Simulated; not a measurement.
# CH5AlBN: what the fields show

Input

```
crystal:
  periodic: [false, false, false]
  atoms:
    - { symbol: B, position_ang: [-0.8604, 1.6676, -1.2946] }
    - { symbol: Al, position_ang: [-0.2443, 0.1562, -0.1232] }
    - { symbol: C, position_ang: [0.6975, -1.3919, 0.3927] }
    - { symbol: "N", position_ang: [-0.0366, -0.8729, 1.498] }
    - { symbol: H, position_ang: [-0.5172, 1.8113, -2.4339] }
    - { symbol: H, position_ang: [-1.6805, 2.5108, -0.8747] }
    - { symbol: H, position_ang: [0.3888, -2.365, 0.0274] }
    - { symbol: H, position_ang: [1.8563, -1.267, 0.6021] }
    - { symbol: H, position_ang: [0.485, -0.2955, 2.1892] }
basis:
  gaussian:
    orbitals: "6-31G*"
correlation:
  method: rpa
output:
  orbitals: {}
```

Launched as:

```sh
python ch5albn.py
```

The fields and orbitals are those of the mean-field reference, not of the correlated method.

All numbers below come from RPA, Gaussian basis, functional hf.

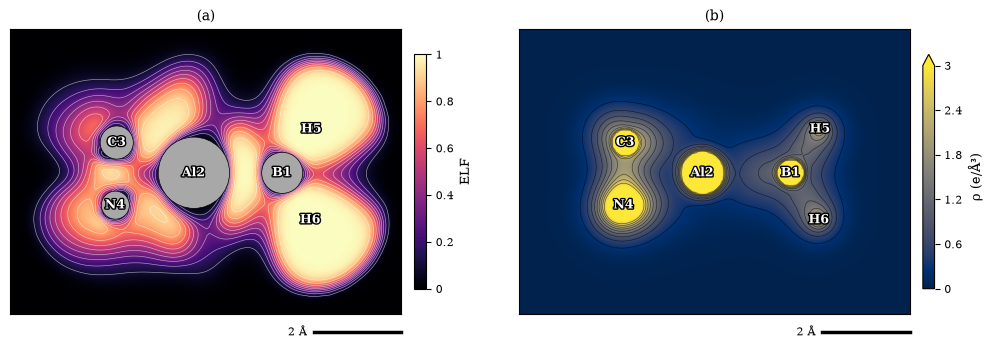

Figure 1. (a) ELF; (b) total electron density on the plane of atoms C3, Al2 and N4. Grey discs cover the atomic cores in the ELF map.

> What do the fields say about this system?

The plane passes through B, Al, C, N and H nuclei.
C–N (1.42 Å): ρ is about 2.1 e/Å³ halfway; the ELF peaks at about 0.90 between the atoms; a shared electron pair.
C–Al (1.88 Å): ρ is about 0.7 e/Å³ halfway; the ELF peaks at about 0.85 in the valence shell of C, 0.7 Å from its nucleus, and is about 0.65 at the midpoint.
Al–N (1.93 Å): ρ at the midpoint is about 0.64 e/Å³; the ELF peaks at about 0.80 in the valence shell of N, 0.7 Å from its nucleus, and is about 0.55 at the midpoint.
Al–B (2.01 Å): the density is about 0.7 e/Å³ at the midpoint; the ELF peaks at about 1 between the atoms (localised, covalent bonding).
B–H (1.20 Å): the density is about 1.3 e/Å³ at the midpoint; the ELF climbs to about 1 towards the hydrogen, as it does in any bond to H; a covalent bond by its length.

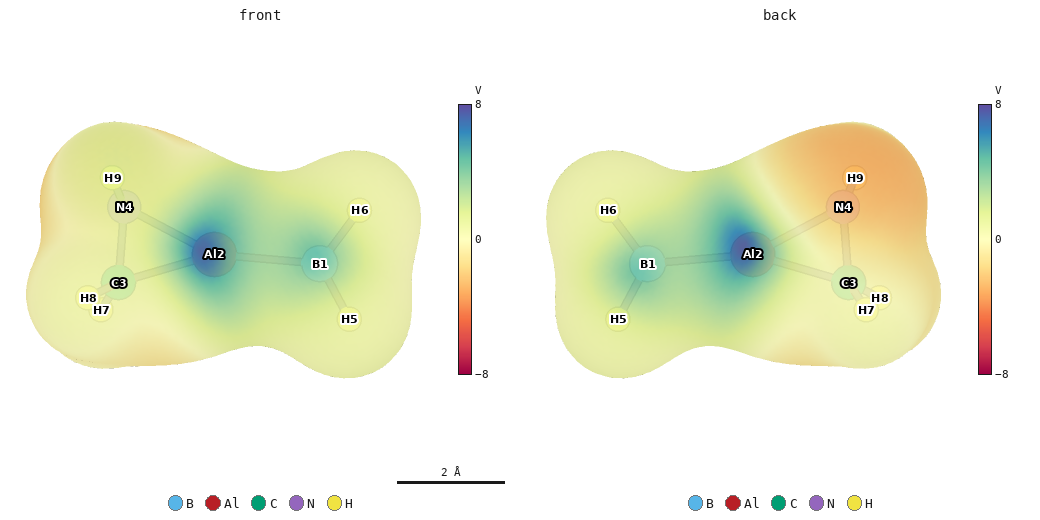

Figure 2. The molecular electrostatic potential painted on the density surface at 0.004 e/bohr³, seen from the front and from behind; red is negative and blue positive.

> Which sites attract a positive test charge, and which a negative one?

A positive charge is drawn to the negative regions and a negative charge to the positive ones. The most negative region (about −3.1 V, or −71 kcal/mol for a unit charge) lies over N4, the most positive (about +6.6 V, or +152 kcal/mol for a unit charge) over Al2. N4 is a likely acceptor of a hydrogen bond.

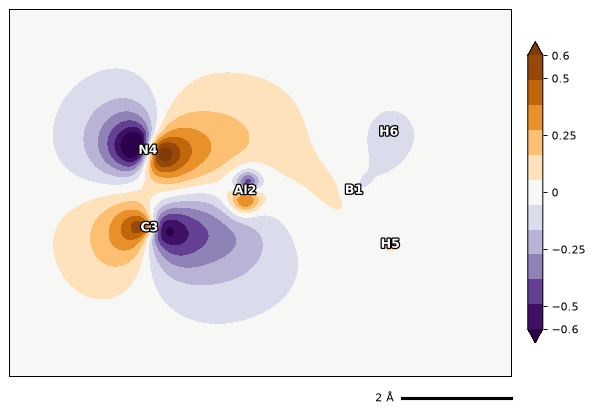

Figure 3. The HOMO on the plane of atoms Al2, B1 and H5 (values in Å⁻³ᐟ²; the overall sign is arbitrary).

> Where does this orbital lie, and at what energy?

By Hirshfeld shares it lies mainly on N4 (about 35 %), C3 (about 30 %) and Al2 (about 25 %). Its energy is −7.33 eV.

The run behind this (9 atoms in its input) took 0.83 s of wall time on one thread of Intel Xeon Platinum 8488C (Sapphire Rapids). The host was shared, so the time is rough. The program was a development build.
